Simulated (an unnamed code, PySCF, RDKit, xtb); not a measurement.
# Which structure has the formula C2H4Si2?

Only the formula C2H4Si2 is given. Aim: find the structure of lowest free energy at 298.15 K, then its properties.

The funnel: GFN2-xTB relaxations, single points with a density functional, relaxations at r2SCAN-D4/def2-SVP, harmonic vibrations, and a last energy at a higher level. All values are calculated.

4 further runs of the same task are left out: 4 set aside as unsound or not needed.

## 1. Candidates

A program enumerates the bonding patterns with one Lewis structure each (two rings at most, one unusual centre or charged pair), with their diastereomers. O–O, O–halogen and N–halogen bonds and N–N–N chains are not drawn. That gives 137 candidates, of which 2 could not be built in three dimensions.

c002 C1[C@@H]2[Si][Si@H]12; c003 C[Si]#C[SiH]; c005 C#C[Si][SiH3] (triplet); c017 [C+]#[Si-]=C[SiH3]; c032 [SiH][Si]1=CC1; c033 C=[si]1c[siH]1; c043 C1=[SiH]C[Si]1; c049 [SiH][SiH]1C=C1; c053 [CH]C1[SiH]=[SiH]1; c059 C#[Si]C[SiH] (triplet); c065 [SiH]C=C=[SiH2]; c066 C=C=[Si]=[SiH2]; c087 C1=C2[SiH2][Si@H]12; c090 C1=[Si@@H-]2[SiH+][C@H]12; c091 C=[Si]=C[SiH] (triplet); c095 [CH][SiH2]C#[SiH] (triplet); c098 [SiH]C1=[SiH]C1 (triplet); c100 [SiH]C#C[SiH3]; c103 C=C=[SiH][SiH] (triplet); c113 [C+]#[Si-]=[SiH]C; c130 C1[C@@H]2[SiH]=[Si]12; c143 C=[Si]1C[Si]1; c148 [C]=C[SiH]=[SiH2] (triplet); c149 C1=[Si@H-]2[CH+][Si@H]12; c155 [SiH]C1=[SiH]C1; c168 [CH+]=[Si-]1=C[SiH2]1; c180 C[Si]#C[SiH] (triplet); c181 [C]=C[SiH]=[SiH2]; c186 [SiH2]=C1C=[SiH]1; c192 [CH+]=[Si-]#C[SiH3]; c211 C#C[Si][SiH3]; c218 [SiH2]=C1[C][SiH2]1 (triplet); c222 C1=[SiH]C[Si]1 (triplet); c223 [SiH2]=[Si]1C=C1; c225 C=C[SiH]=[Si] (triplet); c227 C1=C[SiH2][Si]1 (triplet); c233 C=[Si]1C[Si]1 (triplet); c236 [CH+]=[SiH-]=C=[SiH2]; c243 [CH]C=[Si]=[SiH2]; c247 [C+]1=[Si@H-]2C[Si@H]12; and 95 more.

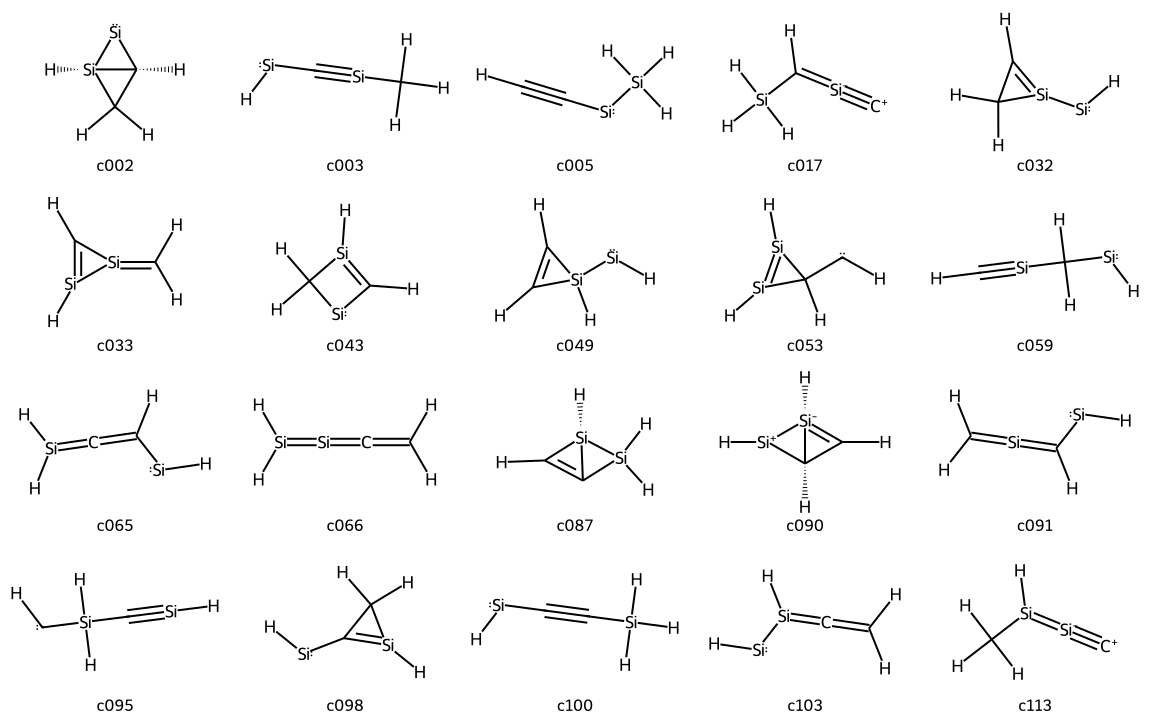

Structural formulas of the candidates (the first 20).

Candidates are built by distance geometry, with a force field where one applies, in up to four conformers (letters a to d). 6 starts with atoms placed at random are added, to find patterns that the rules miss.

## 2. First filter: tight binding

All 147 starts are relaxed the same way. One of them, c087a (enumerated, embedded by distance geometry and MMFF94), in full:

start.xyz reads:

```xyz
8
c087a
C     -1.700042     0.379521    -1.425530
C     -1.068919     1.251139    -0.656638
Si     0.634553     1.042162    -0.800202
Si    -0.357767    -0.542720    -1.813515
H     -2.769604     0.265004    -1.571360
H      1.305674     2.115929    -1.605372
H      1.355633     0.783900     0.507615
H     -0.388331    -1.762638    -0.919677
```

Command:

```console
xtb start.xyz --gfn 2 --opt
```

Log (excerpt; [...] marks lines left out):

```text
* xtb version 6.7.1
[...]
          :  # basis functions                  32          :
[...]
          :  # electrons                        20          :
[...]
          :  Hamiltonian                  GFN2-xTB          :
[...]
          :  net charge                          0          :
          :  unpaired electrons                  0          :
[...]
   *** convergence criteria satisfied after 15 iterations ***
[...]
   *** GEOMETRY OPTIMIZATION CONVERGED AFTER 49 ITERATIONS ***
[...]
   *** convergence criteria satisfied after 3 iterations ***
[...]
         ::                     SUMMARY                     ::
         :::::::::::::::::::::::::::::::::::::::::::::::::::::
         :: total energy              -9.627879815676 Eh    ::
         :: gradient norm              0.000557327191 Eh/a0 ::
         :: HOMO-LUMO gap              1.746061101950 eV    ::
         ::.................................................::
         :: SCC energy                -9.807992524296 Eh    ::
         :: -> isotropic ES            0.012266078854 Eh    ::
         :: -> anisotropic ES         -0.002093268014 Eh    ::
         :: -> anisotropic XC         -0.002805022226 Eh    ::
         :: -> dispersion             -0.005694770090 Eh    ::
         :: repulsion energy           0.180112708620 Eh    ::
         :: add. restraining           0.000000000000 Eh    ::
         :: total charge               0.000000000000 e     ::
         :::::::::::::::::::::::::::::::::::::::::::::::::::::
[...]
        10        2.0000           -0.3214357              -8.7467 (HOMO)
        11                         -0.2572692              -7.0007 (LUMO)
[...]
          | TOTAL ENERGY               -9.627879815676 Eh   |
          | GRADIENT NORM               0.000557327191 Eh/α |
          | HOMO-LUMO GAP               1.746061101950 eV   |
           -------------------------------------------------
[...]
```

## 3. Distinct minima at GFN2-xTB

147 of the 147 relaxations converged; 34 ended on a minimum already found. 113 distinct structures remain, the lowest 22 here:

```tsv
label	start	SMILES after	spin	energy (kcal/mol)	note
c977a	drawn	C1=C[SiH2][Si]1	singlet	0.0	
c100a	drawn	[SiH]C#C[SiH3]	singlet	2.7	
c211a	drawn	C#C[Si][SiH3]	singlet	5.6	
c385b	drawn	C=C[SiH]=[Si]	singlet	8.2	
c385a	drawn	C=C[SiH]=[Si]	singlet	8.3	
c680a	drawn	[CH]1[CH][SiH][SiH]1 ‡	singlet	9.6	
c290a	drawn	C1=[SiH][Si]C1	singlet	11.3	
c782a	drawn	C[SiH]=C=[Si]	singlet	11.4	
c851a	drawn	C#C[SiH2][SiH]	singlet	11.5	
c087a	drawn	C#C[SiH2][SiH]	singlet	11.5	bonds changed
c157	random and drawn	[CH]1[CH2][SiH][Si]1 ‡	singlet	12.1	
c787a	drawn	[SiH3][C]1[CH][Si]1 ‡	singlet	12.4	
c942a	drawn and random	[CH]1[CH2][SiH][Si]1 ‡	singlet	12.6	
c305a	drawn	CC=[Si]=[Si]	singlet	14.3	
c995a	drawn	[SiH2]=C=C=[SiH2]	singlet	14.4	
c666a	drawn	[CH2][CH][Si][SiH] ‡	singlet	15.1	
c032a	drawn	[CH2][CH][Si][SiH] ‡	singlet	15.1	bonds changed
c804a	drawn	C#C[SiH]=[SiH2]	singlet	15.4	bonds changed
c094	random and drawn	[Si]=C=C[SiH3]	singlet	15.6	
c974a	drawn	C1=[SiH]C[Si]1	singlet	16.1	
c565a	drawn	[Si]=[Si]1CC1	singlet	16.2	
c717a	drawn	[Si]=CC=[SiH2]	singlet	16.3
```

‡ marks the bonded skeleton alone, with all bonds drawn single: no Lewis structure was assigned that passes a check against the bond lengths.

GFN2-xTB has no spin polarisation, so it can't rank spin states and is rough for open shells.

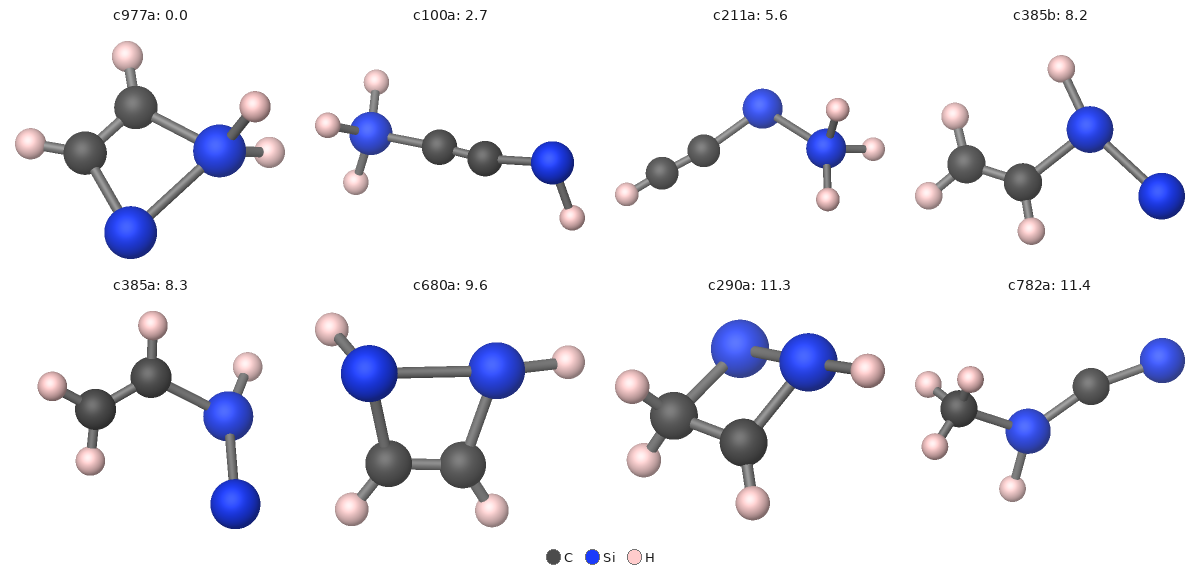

The 8 lowest minima that did not fall apart, with their GFN2-xTB energies in kcal/mol.

## 4. Second filter: single points

A choice of the minima (the low ones first, few conformers of a pattern, up to a cap) and the lowest that fell apart get a single point at r2SCAN-D4/def2-SVP on the tight-binding geometry, and one at HF/STO-3G for comparison. The lowest singlets are also tried as triplets at the same geometry (label ending in t). Within 30 kcal/mol but not screened, among others: c032a, c804a, c094, c974a, c565a, c717a, c717b, c619a, c562a, c978a and 22 more. The first, c977a:

input.yaml reads:

```yaml
crystal:
  periodic: [false, false, false]
  atoms:
    - symbol: C
      position_ang: [-1.575601, -0.149880, -0.561893]
    - symbol: C
      position_ang: [-0.935287, 0.474805, -1.555870]
    - symbol: Si
      position_ang: [-0.273838, -0.344281, 0.833021]
    - symbol: Si
      position_ang: [0.838107, 0.762960, -0.940847]
    - symbol: H
      position_ang: [-2.617159, -0.454933, -0.601674]
    - symbol: H
      position_ang: [1.799219, 0.169384, -1.892041]
    - symbol: H
      position_ang: [1.157536, 2.203360, -1.007397]
    - symbol: H
      position_ang: [-1.394753, 0.736565, -2.502888]
basis:
  gaussian: {orbitals: def2-SVP}
hamiltonian: {xc: r2scan, dispersion: d4}
scf: {lower_state_search: off}
```

Command:

```console
dft run input.yaml --threads 2 --pin off --max-ram 4350MiB --events-out events.jsonl --progress --plain --runs-dir runs
```

Log (excerpt; [...] marks lines left out):

```text
Warning: RAYON_NUM_THREADS=2 ignored (pool sized by the plan → 2); use --threads N
Functional definition: r2SCAN
  name "r2SCAN"
[...]
940 factors; their error is unknown
[...]
mean field -17882.04325543 eV, -657.1529687527 hartree, gradient 8.6e-6 eV, S^2 0.000000; 0 other end points of the search recorded, 0 dependent functions left out
reference -17882.04326508 eV, -657.1529691074 hartree; 22, 22 occupied and 62, 62 virtual orbitals, 940 factors
Total energy: -17882.09197351 eV, -657.1547591092 hartree
Checks for a lower state left out: stability, starts, cluster_reference, orbital_swaps, neighbouring_geometries, increment
```

Run time: 2.4 s. Hardware: 2 threads of Intel Xeon at 2.50GHz (Skylake/Cascade Lake), shared host.

Relative energies in kcal/mol, each column from its lowest structure that stays in one piece:

```tsv
label	SMILES	spin	GFN2-xTB	HF/STO-3G	r2SCAN-D4/def2-SVP
c787a	[SiH3][C]1[CH][Si]1 ‡	singlet	12.4	0.0	0.0
c942a	[CH]1[CH2][SiH][Si]1 ‡	singlet	12.6	26.8	6.6
c977a	C1=C[SiH2][Si]1	singlet	0.0	0.2	8.3
c290a	C1=[SiH][Si]C1	singlet	11.3	40.0	11.5
c782a	C[SiH]=C=[Si]	singlet	11.4	66.7	12.6
c100a	[SiH]C#C[SiH3]	singlet	2.7	7.0	21.5
c977at	C1=C[SiH2][Si]1	triplet	–	–	21.7
c385a	C=C[SiH]=[Si]	singlet	8.3	66.7	27.4
c385b	C=C[SiH]=[Si]	singlet	8.2	65.5	27.8
c211a	C#C[Si][SiH3]	singlet	5.6	20.3	30.9
c305a	CC=[Si]=[Si]	singlet	14.3	93.6	32.2
c995a	[SiH2]=C=C=[SiH2]	singlet	14.4	92.6	33.6
c157	[CH]1[CH2][SiH][Si]1 ‡	singlet	12.1	57.8	34.6
c666a	[CH2][CH][Si][SiH] ‡	singlet	15.1	47.3	37.1
c680a	[CH]1[CH][SiH][SiH]1 ‡	singlet	9.6	46.3	38.7
c087a	C#C[SiH2][SiH]	singlet	11.5	28.7	38.8
c851a	C#C[SiH2][SiH]	singlet	11.5	28.6	39.1
c942at	[CH]1[CH2][SiH][Si]1 ‡	triplet	–	–	41.8
c787at	[SiH3][C]1[CH][Si]1 ‡	triplet	–	–	64.1
c053a	[CH][CH].[SiH][SiH] ‡	singlet	53.3	110.3	82.8
```

‡ marks the bonded skeleton alone, with all bonds drawn single: no Lewis structure was assigned that passes a check against the bond lengths.

Measured from c787a, GFN2-xTB misplaces c680a by 42 kcal/mol against r2SCAN-D4/def2-SVP, so minima dropped on its energies alone could hide the lowest isomer.

## 5. Third filter: density-functional geometries

5 candidates are relaxed at r2SCAN-D4/def2-SVP (chosen among the lowest in one piece). The first, c787a:

input.yaml reads:

```yaml
basis:
  gaussian:
    orbitals: def2-SVP
crystal:
  periodic: [false, false, false]
  atoms:
    - symbol: C
      position_ang: [-0.366937, -0.179711, -0.118167]
    - symbol: C
      position_ang: [-1.490274, 0.301656, -0.685285]
    - symbol: Si
      position_ang: [0.062961, -1.683314, 0.901389]
    - symbol: Si
      position_ang: [-0.071892, 1.468505, -1.049243]
    - symbol: H
      position_ang: [1.434262, -1.531919, 1.405467]
    - symbol: H
      position_ang: [-0.861552, -1.813710, 2.034178]
    - symbol: H
      position_ang: [-0.021064, -2.879164, 0.054765]
    - symbol: H
      position_ang: [-2.512023, -0.044542, -0.722888]
scf:
  lower_state_search: off
relax:
  f_tol: 0.003
hamiltonian:
  xc: {name: r2SCAN}
  dispersion: d4
```

Command:

```console
dft run input.yaml --threads 2 --pin off --max-ram 4350MiB --events-out events.jsonl --progress --plain --runs-dir runs
```

Log (excerpt; [...] marks lines left out):

```text
Warning: RAYON_NUM_THREADS=2 ignored (pool sized by the plan → 2); use --threads N
[...]
[... 2 set-up lines as earlier in the session ...]
[...]
940 factors; their error is unknown
[...]
mean field -17882.40517154 eV, -657.1662689244 hartree, gradient 5.9e-6 eV, S^2 0.000000; 0 other end points of the search recorded, 0 dependent functions left out
[...]
reference -17882.40518179 eV, -657.1662693013 hartree; 22, 22 occupied and 62, 62 virtual orbitals, 940 factors
[...]
Atom 4 at     1.180206    -1.253006     1.745492 Å, force     0.000241    -0.000214     0.000124 eV/Å
Atom 5 at    -1.066014    -2.193616     1.725155 Å, force     0.000021    -0.000157     0.000040 eV/Å
Atom 6 at     0.547082    -2.837406     0.018083 Å, force     0.000054     0.000207    -0.000191 eV/Å
Atom 7 at    -2.546431     0.499037    -0.200918 Å, force    -0.000149     0.000465    -0.000170 eV/Å
Dipole moment:    -0.146506    -0.057878     0.106718 e Å
Checks for a lower state left out: stability, starts, cluster_reference, orbital_swaps, neighbouring_geometries, increment
```

Run time: 59 s. Hardware: 2 threads of Intel Xeon at 2.50GHz (Skylake/Cascade Lake), shared host.

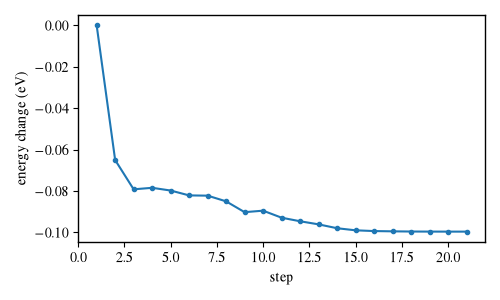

Energy along the run, all evaluated steps.

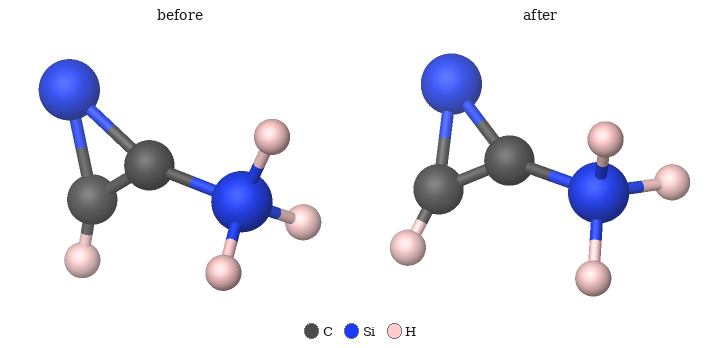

Before and after, at one scale.

After the run. Bond lengths: C1–C2 1.353 Å, C1–Si3 1.860 Å, C1–Si4 1.862 Å, C2–Si4 1.828 Å, Si3–H5 1.493 Å, Si3–H6 1.496 Å, Si3–H7 1.493 Å, C2–H8 1.097 Å. Some angles: C1–C2–Si4 69.8°, C2–C1–Si3 140.9°, C2–C1–Si4 67.1°, Si3–C1–Si4 152.0°, C1–Si4–C2 43.0°, C1–C2–H8 134.1°, Si4–C2–H8 156.1°, C1–Si3–H5 108.5°, C1–Si3–H6 112.6°, C1–Si3–H7 108.6°.

## 6. Ranking at r2SCAN-D4/def2-SVP

```tsv
label	spin	r2SCAN-D4/def2-SVP (kcal/mol)	r2SCAN-D4/def2-SVP, relaxed (kcal/mol)	time
c942a	singlet	6.6	0.0	25 s
c787a	singlet	0.0	1.6	59 s
c977a	singlet	8.3	2.7	45 s
c290a	singlet	11.5	5.9	27 s
c782a	singlet	12.6	11.4	43 s
```

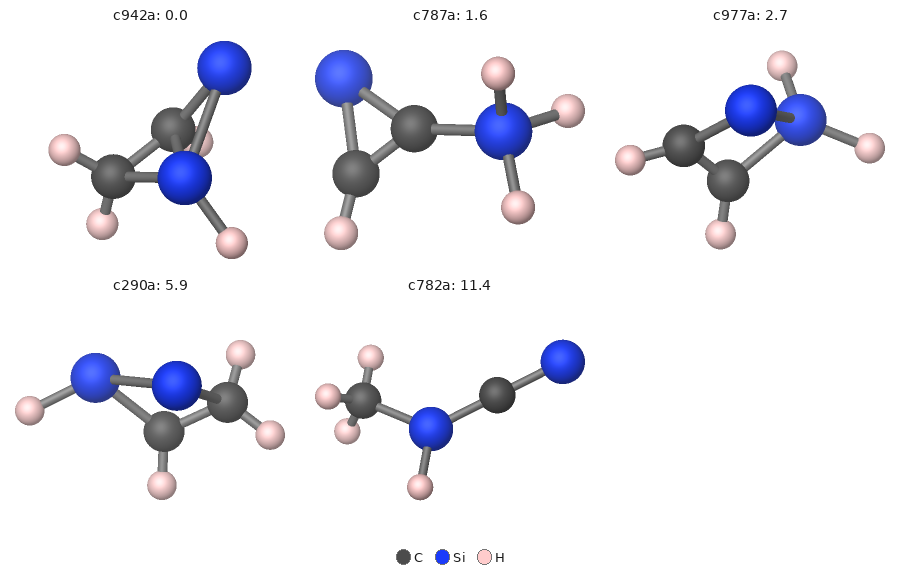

The relaxed structures, with energies at r2SCAN-D4/def2-SVP in kcal/mol.

## 7. Vibrations and thermal terms

The lowest few in one piece go on as finalists (c782a drops out). Harmonic vibrations at r2SCAN-D4/def2-SVP test each finalist and give the zero-point energy and the thermal terms. The first, c942a:

input.yaml reads:

```yaml
basis:
  gaussian: {orbitals: def2-SVP}
crystal:
  periodic: [false, false, false]
  atoms:
    - symbol: C
      position_ang: [-1.250944, 0.382622, -1.243617]
    - symbol: C
      position_ang: [-0.092646, -0.410324, -0.756188]
    - symbol: Si
      position_ang: [-1.902060, 1.929759, -0.489232]
    - symbol: Si
      position_ang: [0.357901, 1.447936, -0.568406]
    - symbol: H
      position_ang: [-1.594987, 0.165856, -2.270188]
    - symbol: H
      position_ang: [1.214339, 1.940428, -1.702907]
    - symbol: H
      position_ang: [0.414024, -1.054660, -1.489223]
    - symbol: H
      position_ang: [-0.200886, -0.895664, 0.221395]
hamiltonian: {xc: {name: r2SCAN}, dispersion: d4}
scf: {lower_state_search: "off"}
phonons: {}
```

Command:

```console
dft run input.yaml --threads 2 --pin off --max-ram 4350MiB --events-out events.jsonl --progress --plain --runs-dir runs
```

Log (excerpt; [...] marks lines left out):

```text
Warning: RAYON_NUM_THREADS=2 ignored (pool sized by the plan → 2); use --threads N
[... 2 set-up lines as earlier in the session ...]
[...]
940 factors; their error is unknown
[...]
mean field -17882.57362599 eV, -657.1724595113 hartree, gradient 5.7e-6 eV, S^2 0.000000; 0 other end points of the search recorded, 0 dependent functions left out
[...]
reference -17882.57363520 eV, -657.1724598500 hartree; 22, 22 occupied and 62, 62 virtual orbitals, 940 factors
[...]
Atom 6 at     0.414024    -1.054660    -1.489223 Å, force     0.000233    -0.000550     0.000070 eV/Å
Atom 7 at    -0.200886    -0.895664     0.221395 Å, force     0.000050    -0.000343     0.000142 eV/Å
Dipole moment:     0.152470    -0.236431    -0.141548 e Å
Vibrations: 281.20 354.79 457.67 505.49 611.09 639.26 709.82 824.47 844.74 957.65 973.06 1117.78 1193.06 1435.28 2151.26 3083.48 3090.36 3177.36 cm⁻¹, zero-point energy 1.389109 eV
Checks for a lower state left out: stability, starts, cluster_reference, orbital_swaps, neighbouring_geometries, increment
```

It took 1.9 min on 2 threads of Intel Xeon at 2.50GHz (Skylake/Cascade Lake), shared host.

## 8. Zero-point energy and free-energy terms

At 298.15 K and 1 atm, ideal gas, rigid rotor and harmonic oscillator:

```tsv
label	SMILES	spin	point group	lowest mode (cm⁻¹)	zero-point (kcal/mol)	G − E (kcal/mol)
c942a	[CH]1[CH2][SiH][Si]1 ‡	singlet	C1	281	32.0	14.2
c787a	[SiH3][C]1[CH][Si]1 ‡	singlet	Cs	69	28.4	9.9
c977a	C1=C[SiH2][Si]1	singlet	C1	269	30.3	12.4
c290a	[CH]1[CH2][Si][SiH]1 ‡	singlet	C1	300	32.0	14.1
```

Chiral structures get −RT ln 2 for their mirror image.

‡ marks the bonded skeleton alone, with all bonds drawn single: no Lewis structure was assigned that passes a check against the bond lengths.

## 9. Last filter: a higher level

Each finalist gets a single point at CCSD(T)/def2-TZVP.

c942a, CCSD(T)/def2-TZVP:

input.yaml reads:

```yaml
crystal:
  periodic: [false, false, false]
  atoms:
    - {symbol: C, position_ang: [-1.250944, 0.382622, -1.243617]}
    - {symbol: C, position_ang: [-0.092646, -0.410324, -0.756188]}
    - {symbol: Si, position_ang: [-1.902060, 1.929759, -0.489232]}
    - {symbol: Si, position_ang: [0.357901, 1.447936, -0.568406]}
    - {symbol: H, position_ang: [-1.594987, 0.165856, -2.270188]}
    - {symbol: H, position_ang: [1.214339, 1.940428, -1.702907]}
    - {symbol: H, position_ang: [0.414024, -1.054660, -1.489223]}
    - {symbol: H, position_ang: [-0.200886, -0.895664, 0.221395]}
basis:
  gaussian:
    orbitals: def2-TZVP
correlation:
  method: ccsd_t
  frozen_orbitals: {Si: 5, C: 1, H: 0}
```

Command:

```console
dft run input.yaml --threads 2 --pin off --max-ram 4350MiB --events-out events.jsonl --progress --plain --runs-dir runs
```

Log (excerpt; [...] marks lines left out):

```text
Warning: RAYON_NUM_THREADS=2 ignored (pool sized by the plan → 2); use --threads N
Functional definition: HF
  name "HF"
[...]
1031 factors; integrals over basis functions are off by at most 1.1e-3 eV
[...]
mean field -17846.95340134 eV, -655.8634403999 hartree, gradient 3.2e-6 eV, S^2 0.000000; 0 other end points of the search recorded, 0 dependent functions left out; unrestricted orbitals would lower it
12 core orbitals not correlated: weight in the atoms' cores, before any rotation towards them, 1.000 or more for the frozen orbitals, at most 0.000 for the correlated occupied ones
reference -17846.95340134 eV, -655.8634403999 hartree; 10, 10 occupied and 138, 138 virtual orbitals, 1031 factors
second order -14.79518639 eV of doubles, -0.00000000 eV of singles
cycle   1  -15.13685646 eV  change   -3.4e-1 eV  update   1.1e-1
[...]
cycle  12  -15.73153644 eV  change    1.1e-6 eV  update   5.7e-6
perturbative correction -0.89989809 eV, -0.0330706449 hartree
Total energy: -17863.58483588 eV, -656.4746343458 hartree
```

Run time: 33 s. Hardware: 2 threads of Intel Xeon at 2.50GHz (Skylake/Cascade Lake), shared host; peak memory 1.1 GiB.

[end of part 1 of 2]
